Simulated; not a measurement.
# LuPt: what a guessed cell relaxes into, part 2 of 2

Where does this trial cell of LuPt go when cell and atoms are let free?

DFT PBE, scalar-relativistic, plane waves, PAW.

### Step 4. Final relaxation

The end of the coarse run is made exact in the group found at a tolerance of 0.06 Å and reduced to its primitive cell.

Input file input.yaml:

```yaml
crystal:
  lattice:
    - [0.0, 2.833379827, 2.833379827]
    - [2.833379827, 0.0, 2.833379827]
    - [2.833379827, 2.833379827, 0.0]
  atoms:
    - { symbol: Lu, position: [0.0, 0.0, 0.0] }
    - { symbol: Pt, position: [0.5, 0.5, 0.5] }
basis:
  ecutwfc: 420
kpoints:
  mp_grid: { grid: [18, 18, 18] }
hamiltonian:
  xc: pbe
scf:
  occupations: { method: gaussian, width: 0.1 }
output:
  forces: true
  stress: true
  eigenvalues: true
  write_density: true
  write_potential: true
  elf: true
  volumetric_format: npy
relax:
  adjacent_minimum: "off"
  f_tol: 0.01
  max_steps: 80
  cell: { stress_tol: 0.05 }
```

Command:

```
> dft run input.yaml --threads 1 --pin off --max-ram 2560MiB --backend cpu --events-out ev --progress --plain --runs-dir out
```

Log, shortened:

```text
Warning: RAYON_NUM_THREADS=1 ignored (pool sized by the plan → 1); use --threads N
[...]
Pseudopotentials: kind: paw
Pseudopotential: Lu, paw, valence charge 25, recommended cutoff 420 eV (normal), Lu.paw
Pseudopotential: Pt, paw, valence charge 18, recommended cutoff 420 eV (normal), Pt.paw
Functional definition: PBE
[...]
Crystal: 2 atoms, lattice volume = 45.493 Å³
Basis set: ecut = 420 eV, 893 PW (Γ), exchange–correlation on 54×54×54 points (8 copies of the dense FFT grid, shifted against one another)
Bands: 26, of which v1, the nominal top of the filled ones, is band 22 counted from 1 (21 counted from 0)
Symmetry: 48 space group operations
Space group: Fm-3m (ITA 225), of the structure as read, at distance tolerance 3.6e-5 Å
k-points: 195 of 5832
[...]
SCF iter   1: F=—  HF=-27257.560329 eV  |F-HF|=—  |Δ(HF+E_count)|=         —  Δρ=2.03e-3  dr2=2.93e-3  ethr=1.77e-3  ⟨swp⟩=5.2  Hψ=25546  notcnv=0
[...]
Free energy (F): -27257.558931 eV
[...]
E sigma→0 (E₀):  -27257.555064 eV
Entropy (-TS):   -0.007734 eV (-3.867 meV/atom)
Fermi energy:    16.076676 eV
[...]
--- Forces (eV/Å), atoms counted from 1 ---
  atom   1  Lu     0.00000000    -0.00000000    -0.00000000
  atom   2  Pt     0.00000000    -0.00000000    -0.00000000
[...]
--- Stress (GPa, compression-positive) ---
        0.037014       0.000000       0.000000
        0.000000       0.037014      -0.000000
        0.000000      -0.000000       0.037014
  P = ⅓ Tr σ = 0.0370 GPa (0.370 kbar)
--- Band table (eV; the first three rows and the last of 195) ---
[... band rows left out ...]
[...]
--- Relaxed structure (1 steps of the walk, 1 accepted, 1 SCFs on fresh bases) ---
  F+E_penalty+E_count = -27257.55893090 eV   max|allowed force component| = 5.568e-29 eV/Å   (the final SCF, on the basis selected at the relaxed cell)
  cell:  # Å, volume = 45.4930 Å³
    - [0.0, 2.833379827, 2.833379827]
    - [2.833379827, 0.0, 2.833379827]
    - [2.833379827, 2.833379827, 0.0]
  atoms:
    - { symbol: Lu, position: [0.0, 0.0, 0.0] }
    - { symbol: Pt, position: [0.5, 0.5, 0.5] }
```

It took 35 s on 1 thread of Arm Neoverse V1, shared host; peak memory 0.48 GiB.

Step by step:

| step | E - E(step 1) (eV/cell) | largest force component (eV/Å) | pressure (GPa) | volume (Å³) |
| --- | --- | --- | --- | --- |
| 1 | 0.0000 | 0.0000 | 0.04 | 45.49 |
| 2 | 0.0000 | 0.0000 | 0.04 | 45.49 |

Step 1 is the start. Step 2 repeats the geometry before it on a plane-wave basis chosen anew for that cell, so its energy need not be comparable with the rows above.

Lengths and angles in the start's conventional setting:

|  | before | after | change |
| --- | --- | --- | --- |
| a (Å) | 5.667 | 5.667 | 0.0 % |
| b (Å) | 5.667 | 5.667 | 0.0 % |
| c (Å) | 5.667 | 5.667 | 0.0 % |
| volume (Å³/atom) | 22.75 | 22.75 | 0.0 % |
| shortest distance (Å) | 2.833 | 2.833 | 0.0 % |
| space group (0.01 Å) | Fm-3m | Fm-3m | same |

Forces and stress were held to the start's 48 operations: a distortion of lower symmetry was not tested.

Axes a, b and c in the maps are those of this run's conventional cell (a, b, c = 5.667, 5.667, 5.667 Å).

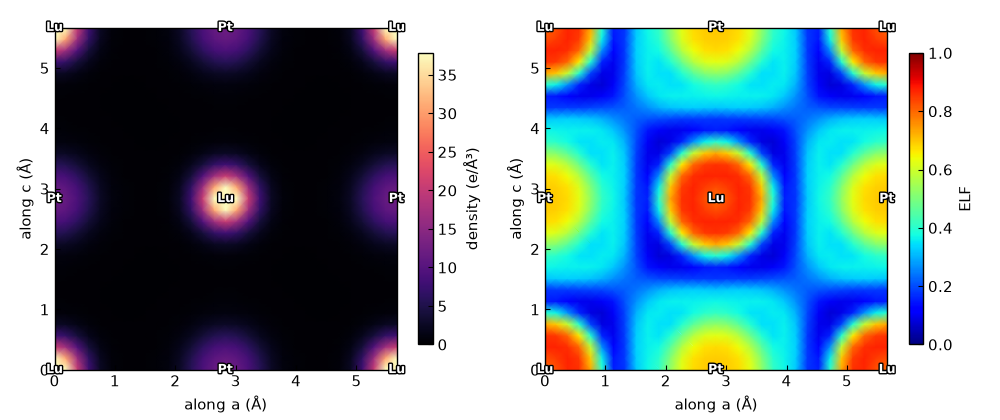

Density (left) and ELF (right) in a lattice plane of the grid's cell (edges 5.67 and 5.67 Å, at 0.000 of the third edge), which holds Lu and Pt. Only atoms in the plane are labelled; the density scale stops at 37.84 e/Å³. Both are smooth fields of the valence electrons: close to the nuclei they are not physical.

### Step 5. Outcome

What follows sums up all 2 parts. Changes of volume or cell count from the first structure of part 1.

| quantity | value |
| --- | --- |
| symmetry at the end (tolerance 0.05 Å) | space group Fm-3m (No. 225) |
| conventional cell | a = 5.667 Å, b = 5.667 Å, c = 5.667 Å, α = 90.00°, β = 90.00°, γ = 90.00° |
| volume | 22.75 Å³/atom |
| energy over the elements | -1.06 eV/atom |
| gap on the mesh | none (metal) |

The symmetry goes from space group I4/mmm (No. 139) to space group Fm-3m (No. 225), and the volume per atom grows by 13.7 % from the first guess. It lies below the elements, which doesn't yet make it stable: competing phases were not computed in this session. No finished test with a distortion of lower symmetry is shown, so the end may be a saddle point. The runs treat Lu, Pt without spin-orbit coupling.
